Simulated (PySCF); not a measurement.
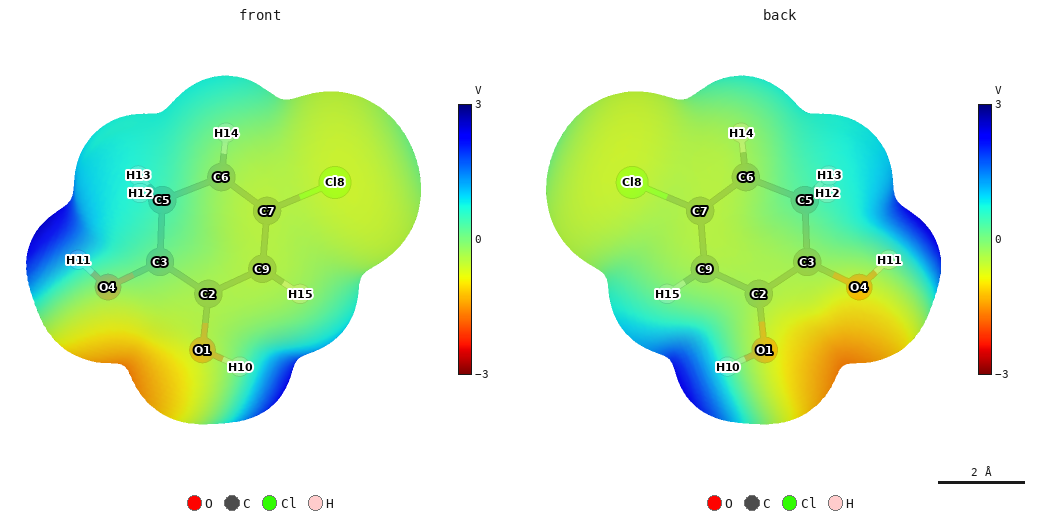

C6H6ClO2 (SMILES OC1=C(O)C[CH]C(Cl)=C1) (doublet). The molecular electrostatic potential painted on the density surface at 0.001 e/bohr³, seen from the front and from behind; red is negative and blue positive.

Geometry: GFN2-xTB.

Theory: UKS B3LYP, pcH-1 on C Cl H O, non-relativistic, mean-field spin-orbit, GIAO (PySCF 2.14.0, density-fitted response routines).

```xyz
15

O    -2.3422    1.0107    0.3143
C    -1.0602    0.5936    0.1196
C    -0.7720   -0.7427    0.2814
O    -1.7647   -1.6057    0.6302
C     0.6052   -1.2898    0.0876
C     1.6131   -0.2570   -0.2932
C     1.2593    1.0404   -0.4342
Cl    2.4597    2.2102   -0.8754
C    -0.0520    1.5003   -0.2378
H    -2.3927    1.9626    0.1675
H    -1.4166   -2.5023    0.7013
H     0.5810   -2.0781   -0.6842
H     0.9330   -1.7948    1.0124
H     2.6270   -0.5850   -0.4488
H    -0.2824    2.5455   -0.3625
```

Question: Describe the electrostatic potential map.

Answer: The most negative region (about −1.6 V) lies over O1 and O4, the most positive (about +2.4 V) over H11.

The PySCF run behind this (15 atoms in its input) took 2.2 min of wall time on one thread of Arm Neoverse V1, with a peak memory of 0.97 GiB. The host was shared with other jobs.
